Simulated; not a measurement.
# A ladder of methods for AlF3 (SMILES [F][Al]([F])[F])

AlF3: 4 atoms, total charge 0, spin state singlet. As SMILES, `[F][Al]([F])[F]`. The shape comes from GFN2-xTB, which is rough for such elements, and wasn't checked as a minimum.

```
atom    x (Å)    y (Å)    z (Å)
  Al  -0.0002  -0.0003  -0.0013
   F   1.6308  -0.0271   0.0135
   F  -0.7915   1.4260  -0.0166
   F  -0.8391  -1.3986   0.0044
```

Each level gives the energy change with the Al1–F3 bond stretched from 1.631 to 2.039 Å (eV). The values are calculated.

```csv
level,kind,program,value (eV),less FCI/STO-3G,CPU time (all runs)
PBE/STO-3G (restricted),GGA,unnamed code,1.50,-0.19,2.5 s
r2SCAN/STO-3G (restricted),meta-GGA,unnamed code,1.68,-0.01,6.5 s
BHLYP/STO-3G (restricted),global hybrid,unnamed code,1.98,+0.29,2.7 s
PBE0/STO-3G (restricted),global hybrid,unnamed code,1.76,+0.07,2.6 s
wB97M-V/STO-3G (restricted),range-separated hybrid,unnamed code,1.82,+0.13,47 s
wB97X/STO-3G (restricted),range-separated hybrid,unnamed code,1.81,+0.12,11 s
RPA@PBE/STO-3G (restricted),RPA,unnamed code,1.50,-0.19,4.2 s
CCSDTQ/STO-3G (restricted),coupled cluster or CI,unnamed code,1.69,0.00,42 s
FCI/STO-3G,exact in the basis,unnamed code,1.69,0.00,27 s
```

FCI/STO-3G is exact within its basis and frozen core, so for wave-function methods in that basis the difference is their error; functionals converge differently with the basis, so for them it is only a difference. The first shape isn't each level's own minimum. The values span 1.50 to 1.98 eV. All rows use very small basis sets, so even the best lies far from the true value. CPU times are rough (shared hosts): they show what a rung costs within a factor of a few.

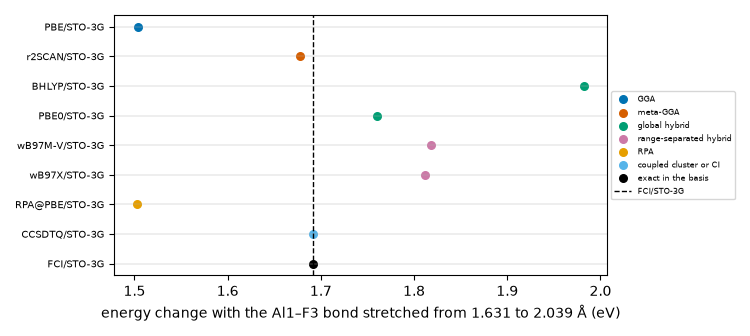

The values of the table, level by level.
